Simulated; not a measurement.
# The network of K₂Na₂Ca₂Mg₉Al₄Fe₂Si₁₅O₅₁ glass

A K₂Na₂Ca₂Mg₉Al₄Fe₂Si₁₅O₅₁ glass at 2.80 g/cm³. The cell comes from a melt at 3000 K, run with Guillot and Sator's pair potential (2007) with the boron terms of Wang and co-workers (2018) and cooled to 300 K at 100 K/ps; the structure is a snapshot at 300 K.

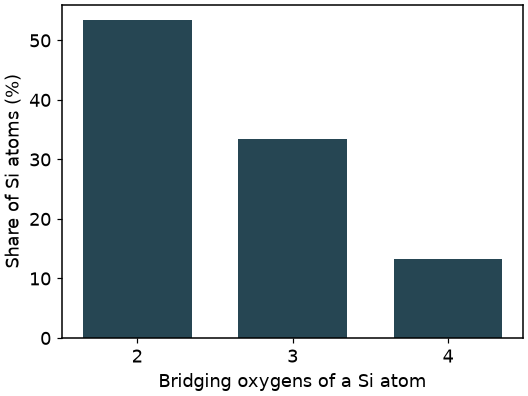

All 15 Si atoms have four oxygen neighbours. Bonds to Fe, Mg, Ca, Na and K aren't counted here. An oxygen bridges where it is bound to two or more Si or Al atoms: 26 of the 51 oxygens do, 24 hang on one such atom and 1 on none. On average a Si atom has 2.60 bridging oxygens. Neighbouring units (each a Si or Al atom with its oxygens) share one corner each, never an edge.

Unless a measurement is named, the values are calculated.

Cost of the run (SCF and DOS, PBE, spin-polarised, K2Na2Ca2Mg9Al4Fe2Si15O51, 87 atoms, k-mesh 1×1×1, cutoff 420 eV): 60 s of wall time on 4 threads of Arm Neoverse V2, shared host.
